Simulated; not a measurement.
A series of calculations on BH₃OClF

### Relaxation

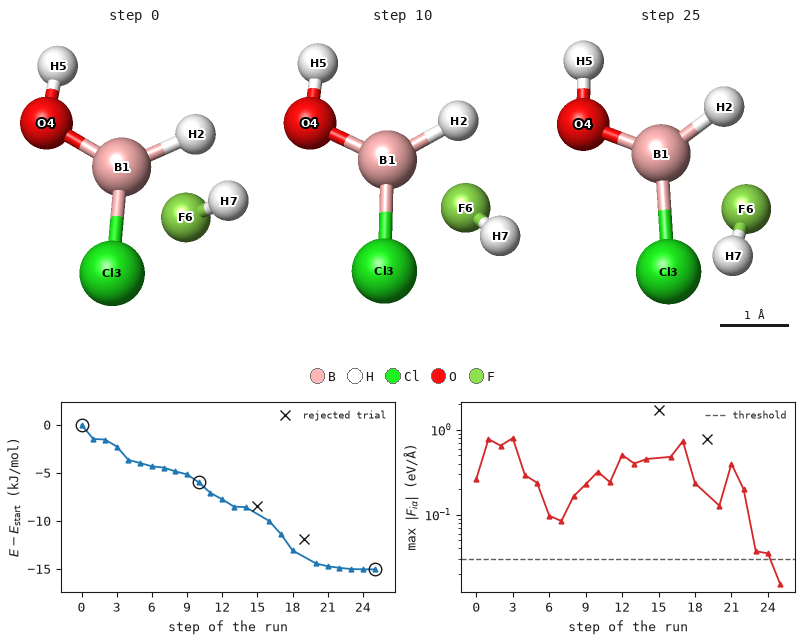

Frames of a relaxation of BH3OClF, marked on the history of the run. Style: ball-and-stick. Shown from a free direction.

The run was meant to prepare an end point of a later path (reaction) calculation, from a guessed geometry; whether the relaxed structure still is that end point isn't judged here.

Theory: RKS B3LYP/def2-SVP. Settings: no spin polarisation; force threshold 0.03 eV/Å; at most 50 steps.

What happens along the run?

Answer. Over 23 accepted moves (25 points after the start) the energy falls by 15.0 kJ/mol. The largest force component goes from 0.26 to 0.015 eV/Å. The line search rejected the trial steps at points 15, 19 of the run, counted from 0. The atom that moves furthest after the best rigid fit is H7 (0.95 Å). Largest moves by element: H 0.95 Å, Cl 0.46 Å, F 0.39 Å, B 0.21 Å, O 0.11 Å. Near-neighbour distances that change, for instance: B1–Cl3 1.764 → 1.791 Å, F6–H7 0.927 → 0.933 Å. Bond angles that change, for instance: Cl3–B1–O4 119.1° → 116.9°. The run took 66 s on 1 thread of Arm Neoverse V2, with other jobs on the host, peak memory 0.16 GiB. From step 0 to 10: H7 moves most (0.55 Å), energy −5.99 kJ/mol. From step 10 to 25: H7 moves most (0.56 Å), energy −9.05 kJ/mol.

```json
{"step": "0", "E − E(0), kJ/mol": "0.00", "largest force component, eV/Å": "0.2645", "note": ""}
{"step": "1", "E − E(0), kJ/mol": "-1.47", "largest force component, eV/Å": "0.7749", "note": ""}
{"step": "2", "E − E(0), kJ/mol": "-1.53", "largest force component, eV/Å": "0.6491", "note": ""}
{"step": "3", "E − E(0), kJ/mol": "-2.25", "largest force component, eV/Å": "0.7963", "note": ""}
{"step": "4", "E − E(0), kJ/mol": "-3.65", "largest force component, eV/Å": "0.2917", "note": ""}
{"step": "5", "E − E(0), kJ/mol": "-3.97", "largest force component, eV/Å": "0.2375", "note": ""}
{"step": "6", "E − E(0), kJ/mol": "-4.31", "largest force component, eV/Å": "0.0972", "note": ""}
{"step": "7", "E − E(0), kJ/mol": "-4.45", "largest force component, eV/Å": "0.0841", "note": ""}
{"step": "8", "E − E(0), kJ/mol": "-4.84", "largest force component, eV/Å": "0.1642", "note": ""}
{"step": "9", "E − E(0), kJ/mol": "-5.15", "largest force component, eV/Å": "0.2275", "note": ""}
{"step": "10", "E − E(0), kJ/mol": "-5.99", "largest force component, eV/Å": "0.3201", "note": ""}
{"step": "11", "E − E(0), kJ/mol": "-7.08", "largest force component, eV/Å": "0.2413", "note": ""}
{"step": "12", "E − E(0), kJ/mol": "-7.75", "largest force component, eV/Å": "0.5049", "note": ""}
{"step": "13", "E − E(0), kJ/mol": "-8.50", "largest force component, eV/Å": "0.3998", "note": ""}
{"step": "14", "E − E(0), kJ/mol": "-8.56", "largest force component, eV/Å": "0.4517", "note": ""}
{"step": "15", "E − E(0), kJ/mol": "-8.40", "largest force component, eV/Å": "1.6862", "note": "rejected"}
{"step": "16", "E − E(0), kJ/mol": "-9.99", "largest force component, eV/Å": "0.4793", "note": ""}
{"step": "17", "E − E(0), kJ/mol": "-11.35", "largest force component, eV/Å": "0.7341", "note": ""}
{"step": "18", "E − E(0), kJ/mol": "-13.06", "largest force component, eV/Å": "0.2339", "note": ""}
{"step": "19", "E − E(0), kJ/mol": "-11.91", "largest force component, eV/Å": "0.7687", "note": "rejected"}
{"step": "20", "E − E(0), kJ/mol": "-14.42", "largest force component, eV/Å": "0.1277", "note": ""}
{"step": "21", "E − E(0), kJ/mol": "-14.71", "largest force component, eV/Å": "0.3966", "note": ""}
{"step": "22", "E − E(0), kJ/mol": "-14.88", "largest force component, eV/Å": "0.1993", "note": ""}
{"step": "23", "E − E(0), kJ/mol": "-15.00", "largest force component, eV/Å": "0.0372", "note": ""}
{"step": "24", "E − E(0), kJ/mol": "-15.03", "largest force component, eV/Å": "0.0350", "note": ""}
{"step": "25", "E − E(0), kJ/mol": "-15.03", "largest force component, eV/Å": "0.0154", "note": ""}
```

### Relaxation

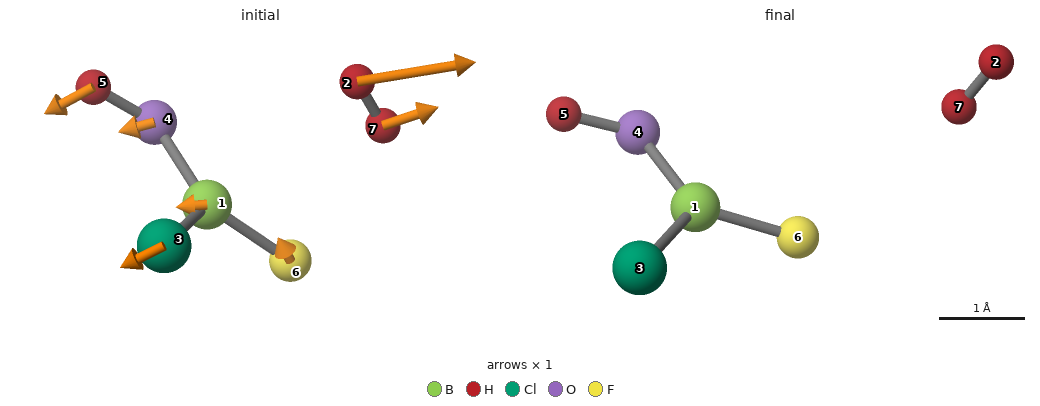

The structure of BH₃OClF before (left) and after (right) a relaxation, at one scale. The orange arrows give the displacements, at their true length.

A ball-and-stick model, seen at a tilt.

The run was meant to prepare an end point of a later path (reaction) calculation, from a guessed geometry; whether the relaxed structure still is that end point isn't judged here.

Computed with RKS B3LYP/def2-SVP. Set-up: no spin polarisation; force threshold 0.03 eV/Å; at most 50 steps.

### What changed between the two?

Over 22 accepted moves (26 points after the start) the energy falls by 17.5 kJ/mol. The largest force component goes from 1.7 to 0.018 eV/Å. The line search rejected the trial steps at points 2, 11, 14, 20 of the run, counted from 0. The forces were under the threshold at step 13 (counted from 0), but the run went on from there. H2 moves most after the best rigid fit: 1.43 Å. By element the largest moves are H 1.43 Å, Cl 0.60 Å, O 0.45 Å, B 0.38 Å, F 0.37 Å. Near-neighbour distances that change, for instance: H2–H7 0.717 → 0.761 Å. The run took 63 s on 1 thread of Arm Neoverse V2 (shared host), peak memory 0.16 GiB.

### Path

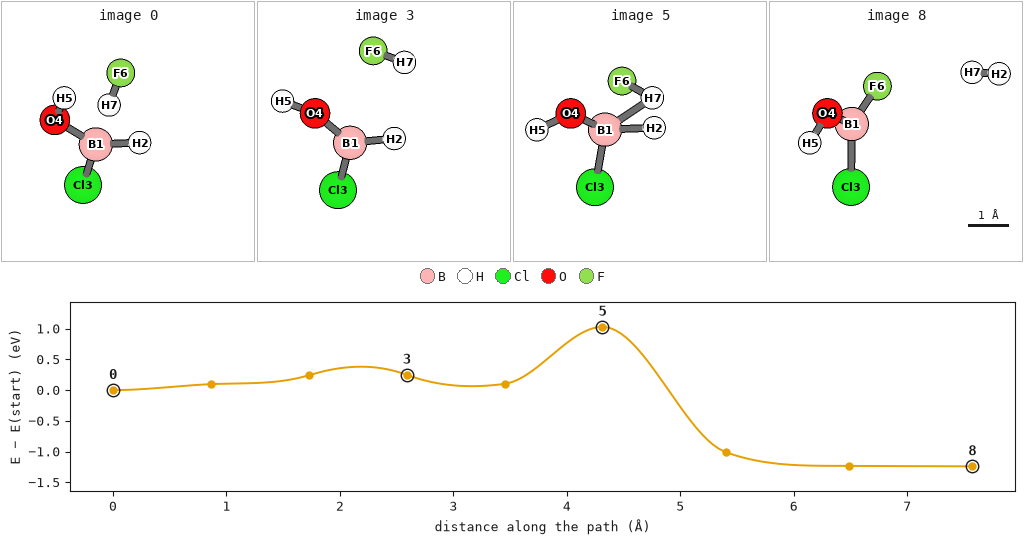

A search for the minimum-energy path of BH3OClF, made up at the start of BH₂OCl and HF by the nudged elastic band. Images are numbered from 0 (start) to 8 (end). A ball-and-stick model, seen from a free direction.

Computed with RKS B3LYP/def2-SVP. Settings: 7 movable images; climbing image; force threshold 0.05 eV/Å; iteration limit 60; starting path through a guess of the saddle point.

> What happens along the path, and what is the barrier?

Forward barrier 1.03 eV, backward barrier 2.27 eV, with image 5 at the top; the reaction energy is −1.24 eV. The profile has 2 maxima (images 3, 5) with a dip at image 4 (+0.10 eV), so the process runs in steps. The path has more than one stage, and so few images may leave a stage unresolved. Breaking: B1–H2 (1.20 → 1.35 at the top → 4.02 Å), F6–H7 (0.93 → 1.17 at the top → 2.57 Å). Forming: B1–F6 (2.77 → 1.65 at the top → 1.32 Å), H2–H7 (2.99 → 1.04 at the top → 0.76 Å). The band converged in 31 iterations. The largest component of the band force went from 75 to 0.048 eV/Å. The climbing image converged on the top of the path. Its vibrational analysis gives one imaginary mode (1198i cm⁻¹), as a transition state must have.

Limits of the set-up: the start holds two separate molecules, 2.3 Å apart at their closest, whose relative position is a soft coordinate and is computed without a dispersion correction.

Cost: 7.2 min on 1 thread of Arm Neoverse V2, on a shared host, peak memory 0.16 GiB.
